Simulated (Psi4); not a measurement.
**C4H10O (1-methoxypropane) at TPSSh/def2-SVP**

Aim: the vertical ionisation energy of C4H10O (1-methoxypropane) at TPSSh/def2-SVP, from 2 runs. 

The results are computed with Psi4 1.11.

2 further runs of the same task are left out: 1 that didn't finish, 1 set aside as unsound or not needed.

**1. Starting point**

C4H10O has 15 atoms, charge 0, and is taken as a singlet. SMILES: `CCCOC`. The shape is that of a PBE0-D4/def2-TZVP optimisation. This is one conformer, not always the lowest.

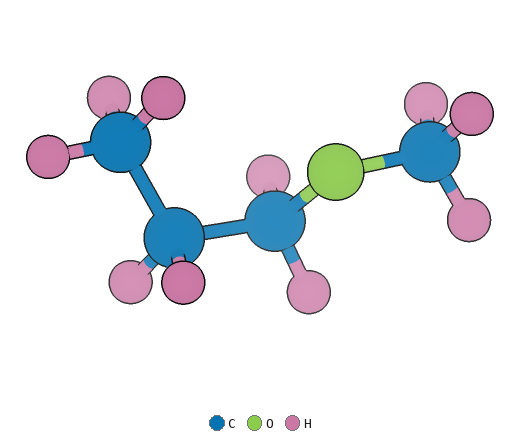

Viewed from a chosen angle; carbon blue, oxygen green, hydrogen pink.

**2. The energy at TPSSh/def2-SVP**

File calc.in:

```
memory 1600 MB

molecule system {
  0 1
  C     -1.590400    -0.737100    -1.038200
  C     -0.374800    -1.300100    -0.322500
  C      0.668700    -0.252100    -0.013200
  O      0.125100     0.699600     0.865900
  C      1.027900     1.722200     1.172200
  H     -1.307900    -0.284600    -1.993300
  H     -2.325800    -1.517900    -1.244000
  H     -2.072400     0.033100    -0.434200
  H      0.098500    -2.077200    -0.931700
  H     -0.676600    -1.776600     0.615800
  H      1.557900    -0.717300     0.440900
  H      0.998400     0.242400    -0.942500
  H      0.529400     2.412500     1.853400
  H      1.931600     1.331000     1.661600
  H      1.336500     2.272200     0.271500
  symmetry c1
  no_reorient
  no_com
}

set reference rks
set puream true
set e_convergence 1e-09
set d_convergence 1e-08
set scf_type pk
set dft_radial_points 99
set dft_spherical_points 590

energy_value, wavefunction = energy('tpssh/def2-SVP', return_wfn=True)
oeprop(wavefunction, 'QUADRUPOLE', 'LOWDIN_CHARGES', 'MULLIKEN_CHARGES', title='TPSSH')
print_variables()
```

The run is started by

```sh
psi4 -i calc.in -o calc.out -n 1
```

calc.out:

```text
[...]
  Running in c1 symmetry.
[...]
  Nuclear repulsion =  192.703048755829911
[...]
  Multiplicity = 1
[...]
  Nalpha       = 21
  Nbeta        = 21
[...]
    Number of basis functions: 120
[...]
   @RKS iter   1:  -233.07243723904878   -2.00426e-01   7.36978e-03 DIIS/ADIIS
[...]
   @RKS iter  11:  -233.50267742533137   -3.14344e-11   7.03652e-09 DIIS
[...]
    Orbital Energies [Eh]
    ---------------------
    Doubly Occupied:
       1A    -19.052474     2A    -10.165613     3A    -10.163388
       4A    -10.117036     5A    -10.108897     6A     -0.998820
       7A     -0.755785     8A     -0.673793     9A     -0.621916
      10A     -0.556004    11A     -0.473402    12A     -0.460897
      13A     -0.438144    14A     -0.409974    15A     -0.390454
      16A     -0.374400    17A     -0.335140    18A     -0.322391
      19A     -0.319595    20A     -0.292027    21A     -0.233487
[...]
  @RKS Final Energy:  -233.50267742533137
   => Energetics <=
    Nuclear Repulsion Energy =            192.7030487558299114
    One-Electron Energy =                -696.7339256566519907
    Two-Electron Energy =                 301.3558290364898085
    DFT Exchange-Correlation Energy =     -30.8276295609990605
    Empirical Dispersion Energy =           0.0000000000000000
    VV10 Nonlocal Energy =                  0.0000000000000000
    Total Energy =                       -233.5026774253313420
[...]
 Multipole Moments:
 ------------------------------------------------------------------------------------
     Multipole            Electronic (a.u.)      Nuclear  (a.u.)        Total (a.u.)
 ------------------------------------------------------------------------------------
 L = 1.  Multiply by 2.5417464519 to convert [e a0] to [Debye]
 Dipole X            :          1.4337106           -1.0227198            0.4109908
 Dipole Y            :         -3.9607351            3.9907236            0.0299885
 Dipole Z            :         -9.6122641            9.4760317           -0.1362324
 Magnitude           :                                                    0.4340185
 L = 2.  Multiply by 1.3450342976 to convert [e a0^2] to [Debye ang]
 Quadrupole XX       :       -189.4868732          165.2346754          -24.2521979
 Quadrupole XY       :       -110.1937174          111.0901782            0.8964608
[...]
  Mulliken Charges: (a.u.)
   Center  Symbol    Alpha    Beta     Spin     Total
       1     C     3.01813  3.01813  0.00000 -0.03626
       2     C     3.02578  3.02578  0.00000 -0.05156
       3     C     2.91134  2.91134  0.00000  0.17732
       4     O     4.20749  4.20749  0.00000 -0.41497
       5     C     2.91325  2.91325  0.00000  0.17349
       6     H     0.49284  0.49284  0.00000  0.01433
       7     H     0.48856  0.48856  0.00000  0.02288
       8     H     0.48095  0.48095  0.00000  0.03810
       9     H     0.49215  0.49215  0.00000  0.01569
      10     H     0.48661  0.48661  0.00000  0.02679
      11     H     0.49993  0.49993  0.00000  0.00014
[...]
```

Run time: 3.1 min. Hardware: 1 thread of Intel Xeon Platinum 8259CL at 2.50GHz (Skylake/Cascade Lake), shared host; peak memory 0.79 GiB.

**3. The doublet cation: energy and gradient at UTPSSh/def2-SVP**

File run.py:

```python
import psi4

psi4.set_memory(1600000000)
psi4.set_num_threads(1)
psi4.set_output_file('c4h10o.out', False)

m = psi4.geometry("""
1 2
C     -3.00542043    -1.39291713    -1.96191366
C     -0.70826935    -2.45683293    -0.60943668
C      1.26365986    -0.47639996    -0.02494438
O      0.23640474     1.32205240     1.63631385
C      1.94244948     3.25448633     2.21513696
H     -2.47157280    -0.53781606    -3.76679108
H     -4.39512502    -2.86841528    -2.35081930
H     -3.91626842     0.06254993    -0.82051908
H      0.18613802    -3.92533911    -1.76065783
H     -1.27858870    -3.35728743     1.16369335
H      2.94400433    -1.35550055     0.83318025
H      1.88670256     0.45806961    -1.78106687
H      1.00042101     4.55896428     3.50241840
H      3.65019498     2.51522547     3.13996893
H      2.52561897     4.29383570     0.51306064
units bohr
symmetry c1
""")

options = {'basis': 'def2-SVP', 'reference': 'uks', 'puream': True, 'e_convergence': 1e-09, 'd_convergence': 1e-08, 'scf_type': 'pk', 'dft_radial_points': 99, 'dft_spherical_points': 590, 'maxiter': 100}
psi4.set_options(options)

energy_value, wavefunction = psi4.gradient('tpssh', molecule=m, return_wfn=True)
psi4.oeprop(wavefunction, 'MULLIKEN_CHARGES', 'WIBERG_LOWDIN_INDICES', 'MAYER_INDICES')
print('gradient / Eh bohr^-1')
print(energy_value.np.round(6))
print(f'energy = {wavefunction.energy():.10f} Eh')
for k, v in sorted(psi4.core.scalar_variables().items()):
    print(f'{k:45s} {v:18.10f}')
```

The run is started by

```sh
python run.py
```

c4h10o.out, shortened:

```text
[...]
  Running in c1 symmetry.
[...]
  Nuclear repulsion =  192.703048934648450
[...]
  Multiplicity = 2
[...]
  Nalpha       = 21
  Nbeta        = 20
[...]
    Number of basis functions: 120
[...]
   @UKS iter   1:  -232.81977177711352    5.22396e-02   6.61494e-03 ADIIS/DIIS
[...]
   @UKS iter  17:  -233.15583600888394   -1.27898e-12   7.02403e-09 DIIS
[...]
   @S^2 Observed:                7.539057792E-01
[...]
  @UKS Final Energy:  -233.15583600888394
   => Energetics <=
    Nuclear Repulsion Energy =            192.7030489346484501
    One-Electron Energy =                -686.7453487146083262
    Two-Electron Energy =                 291.3873638501123082
    DFT Exchange-Correlation Energy =     -30.5009000790363913
    Empirical Dispersion Energy =           0.0000000000000000
    VV10 Nonlocal Energy =                  0.0000000000000000
    Total Energy =                       -233.1558360088839663
[...]
 Multipole Moments:
[...]
  -Total Gradient:
     Atom            X                  Y                   Z
    ------   -----------------  -----------------  -----------------
       1        0.001163721129     0.000497214037     0.009102015637
       2       -0.002775152264     0.001415770122    -0.005571957437
       3        0.031704293793     0.027387491507     0.011117571675
       4       -0.020860952912    -0.000087258110     0.007202156750
       5        0.006476200584    -0.026014539821    -0.019532975635
       6       -0.000524155202    -0.001575326488     0.005261682005
       7        0.002514444656     0.003182236045    -0.000055573402
       8        0.003561308139    -0.005830286975    -0.006866468359
       9       -0.003448897065     0.002709432417     0.003212431028
      10        0.001228041667     0.002696375536    -0.004740860943
      11       -0.009993279975    -0.003298881689    -0.005661128630
      12       -0.006262570169    -0.008340695097     0.001695769903
[...]
```

The script printed:

```text
gradient / Eh bohr^-1
[[ 1.1640e-03  4.9700e-04  9.1020e-03]
 [-2.7750e-03  1.4160e-03 -5.5720e-03]
 [ 3.1704e-02  2.7387e-02  1.1118e-02]
 [-2.0861e-02 -8.7000e-05  7.2020e-03]
 [ 6.4760e-03 -2.6015e-02 -1.9533e-02]
 [-5.2400e-04 -1.5750e-03  5.2620e-03]
 [ 2.5140e-03  3.1820e-03 -5.6000e-05]
 [ 3.5610e-03 -5.8300e-03 -6.8660e-03]
 [-3.4490e-03  2.7090e-03  3.2120e-03]
 [ 1.2280e-03  2.6960e-03 -4.7410e-03]
 [-9.9930e-03 -3.2990e-03 -5.6610e-03]
 [-6.2630e-03 -8.3410e-03  1.6960e-03]
 [ 3.2860e-03 -1.5100e-03 -3.0770e-03]
 [-4.3960e-03  6.4280e-03  4.4000e-04]
 [-1.6550e-03  2.3440e-03  7.4770e-03]]
energy = -233.1558360089 Eh
CURRENT ENERGY                                   -233.1558360089
CURRENT REFERENCE ENERGY                         -233.1558360089
DD SOLVATION ENERGY                                 0.0000000000
DFT FUNCTIONAL TOTAL ENERGY                      -233.1558360089
DFT TOTAL ENERGY                                 -233.1558360089
DFT VV10 ENERGY                                     0.0000000000
DFT XC ENERGY                                     -30.5009000790
GRID ELECTRONS ALPHA                               21.0000010801
GRID ELECTRONS BETA                                20.0000011214
GRID ELECTRONS TOTAL                               41.0000022016
NUCLEAR REPULSION ENERGY                          192.7030489346
ONE-ELECTRON ENERGY                              -686.7453487146
PCM POLARIZATION ENERGY                             0.0000000000
PE ENERGY                                           0.0000000000
SCF ITERATION ENERGY                             -233.1558360089
SCF ITERATIONS                                     17.0000000000
SCF TOTAL ENERGY                                 -233.1558360089
TWO-ELECTRON ENERGY                               291.3873638501
XC GRID RADIAL POINTS                              99.0000000000
XC GRID SPHERICAL POINTS                          590.0000000000
XC GRID TOTAL POINTS                           817042.0000000000
```

Run time: 6.9 min. Hardware: 1 thread of Intel Xeon Platinum 8259CL at 2.50GHz (Skylake/Cascade Lake), shared host; peak memory 0.79 GiB.

**4. Outcome**

At TPSSh/def2-SVP:

| quantity | value |
| --- | --- |
| singlet C4H10O: total energy | -233.50268 Eh |
| singlet C4H10O: dipole moment | 1.10 D |
| singlet C4H10O: HOMO energy | -6.35 eV |
| singlet C4H10O: LUMO energy | 1.64 eV |
| singlet C4H10O: HOMO–LUMO gap | 7.99 eV |
| doublet cation: total energy | -233.15584 Eh |
| doublet cation: HOMO energy (highest over α and β) | -13.55 eV |
| doublet cation: LUMO energy (lowest over α and β) | -12.40 eV |
| doublet cation: ⟨S²⟩ | 0.754 |
| doublet cation: largest force on an atom | 2.229 eV/Å |
| vertical ionisation energy (to the doublet cation) | 9.438 eV |

In words: The vertical ionisation energy comes to 9.44 eV (911 kJ/mol). −ε(HOMO) before ionisation, 6.35 eV, is 3.08 eV below this ionisation energy. Mulliken charges (singlet C4H10O) run from -0.41 on O4 to +0.18 on C3; they depend strongly on the basis. Mulliken charges (doublet cation) run from -0.11 on O4 to +0.15 on H11.
